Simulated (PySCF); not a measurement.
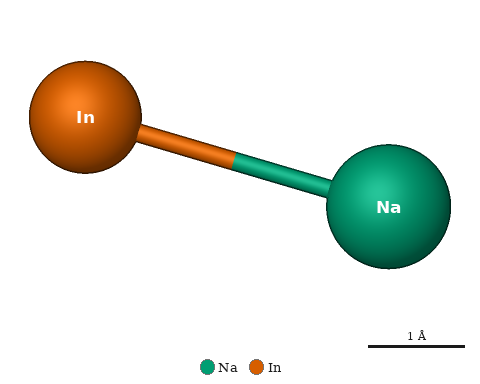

A diatomic species, drawn at its PBE/3-21G bond length. Charge 0, singlet. Program: PySCF 2.14.0; non-relativistic.

Give the equilibrium distance, the harmonic wavenumber and the dissociation energy to ground-configuration atoms with CCSD/3-21G; HF/3-21G; PBE/3-21G; PBE0/3-21G.

The species is InNa.

| level | r_e (Å) | ω_e (cm⁻¹) | D_e (eV) |
| --- | --- | --- | --- |
| CCSD/3-21G | 3.411 | 129 | 0.67 |
| HF/3-21G | 3.374 | 144 | 0.02 |
| PBE/3-21G | 3.300 | 144 | 0.94 |
| PBE0/3-21G | 3.295 | 148 | 0.81 |

The run warned: large T1 diagnostic.
